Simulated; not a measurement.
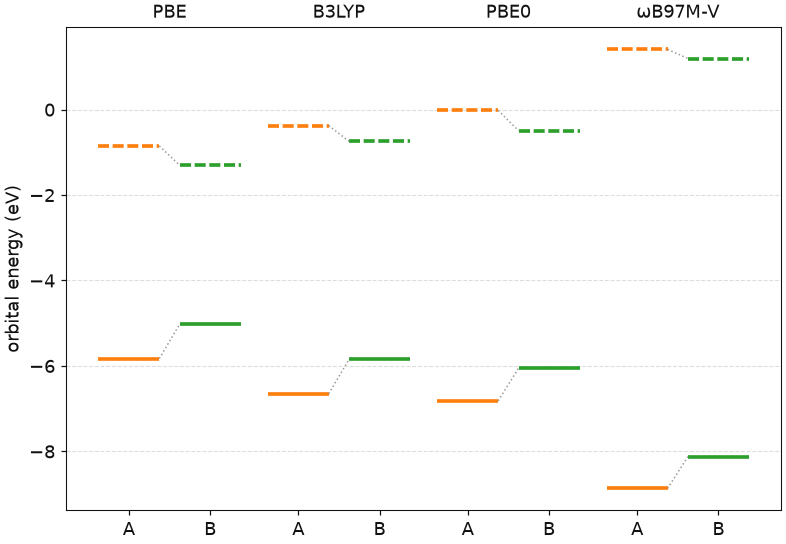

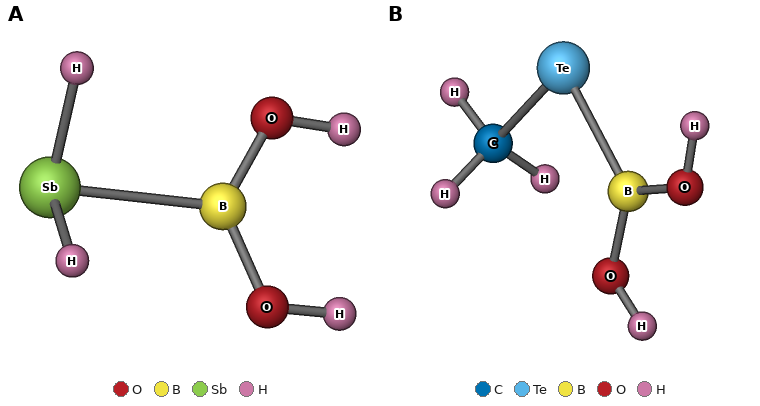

One change: A, BSbH₄O₂ (SMILES O[B](O)[SbH2]), becomes B, CH₅BO₂Te (SMILES C[Te]B(O)O). SbH₂ on B is replaced by CH₃Te (bound through Te). HOMO (solid) and LUMO (dashed) computed in def2-TZVPP at PBE0-D4/def2-TZVP geometries, both minima by their frequencies, gas phase. Empty levels above zero depend strongly on the basis.

### What does the change do to HOMO and LUMO?

PBE: the HOMO rises by 0.80 eV, the LUMO falls by 0.45 eV, and the separation goes from 4.98 to 3.72 eV. B3LYP: the HOMO rises by 0.81 eV, the LUMO falls by 0.37 eV, and the separation goes from 6.28 to 5.10 eV. PBE0: the HOMO rises by 0.76 eV, the LUMO falls by 0.47 eV, and the separation goes from 6.80 to 5.56 eV. ωB97M-V: the HOMO rises by 0.75 eV, the LUMO falls by 0.22 eV, and the separation goes from 10.28 to 9.32 eV.

### Do the functionals agree on the effect?

They agree on the direction for both levels; the HOMO shift lies between 0.75 and 0.81 eV and the LUMO shift between −0.47 and −0.22 eV, while the separations themselves differ by up to 5.6 eV between functionals.

Caveats: core potentials past krypton; spin-orbit coupling is left out, and with Sb and Te it can shift these values; one conformer of each flexible molecule.
